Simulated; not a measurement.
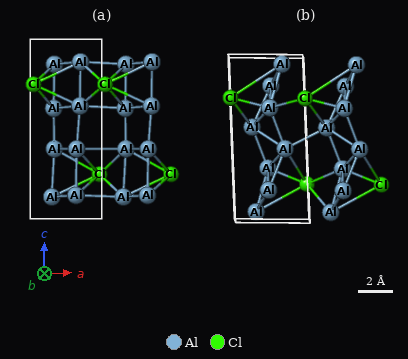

The structure of crystalline Al4Cl (a generated structure, set up in P1) (coarse preliminary run) before (left) and after (right) a relaxation, at one scale.

The picture is a ball-and-stick view of the cell of the calculation, repeated 2 × 1 × 1 with one cell outlined, seen along the b axis.

These are results of an electronic-structure code, DFT PBE, scalar-relativistic, plane waves, PAW, not measurements. (plane-wave cutoff 420 eV; k-point mesh 6 × 6 × 2; occupations gaussian; smearing width 0.2 eV; no spin polarisation; cell and atoms relaxed; force threshold 0.025 eV/Å; at most 60 steps)

Q: Describe what moved and what it gained.

A: The run was cut off at its time limit before the relaxation converged, so the last structure is only a point on the way. An Al atom moves most relative to the cell: 1.04 Å roughly along [3 2 −1]. Largest moves by element: Al 1.04 Å, Cl 0.22 Å. The drawn cell changes as follows: a 4.873 → 5.044 Å (+3.5 %), b 4.880 → 5.087 Å (+4.3 %), c 10.615 → 9.774 Å (−7.9 %), α 91.9° → 97.4°, β 89.1° → 89.9°, γ 119.9° → 118.4°; the volume changes by −0.2 %. Among the contacts that change: Al–Al 2.688 → 3.966 Å, Al–Al 3.930 → 2.774 Å, Al–Al 2.798 → 3.898 Å, Al–Al 3.828 → 2.816 Å. Bond angles that change, for instance: Al–Al–Al 175.7° → 125.0°, Al–Al–Al 175.9° → 131.0°, Al–Al–Al 176.7° → 133.9°. The space group stays P1 (No. 1). After 8 geometry steps the energy has fallen by 256 meV per atom. The largest force component goes from 1.5 to 0.31 eV/Å. Pressure: 1.60 GPa at the start and 0.20 GPa at the end.

Time and hardware: the PBE cell relaxation behind this (10 atoms in its input) was stopped at its time limit after 6.8 min of wall time on one thread of Intel Xeon at 2.5 GHz (Skylake/Cascade Lake), with a peak memory of 0.54 GiB. Command: `dft run input.yaml --threads 1 --pin off --max-ram 2560MiB --backend cpu --events-out ev --progress --plain --runs-dir out`. The host was shared, so the time is rough. The program was a development build.
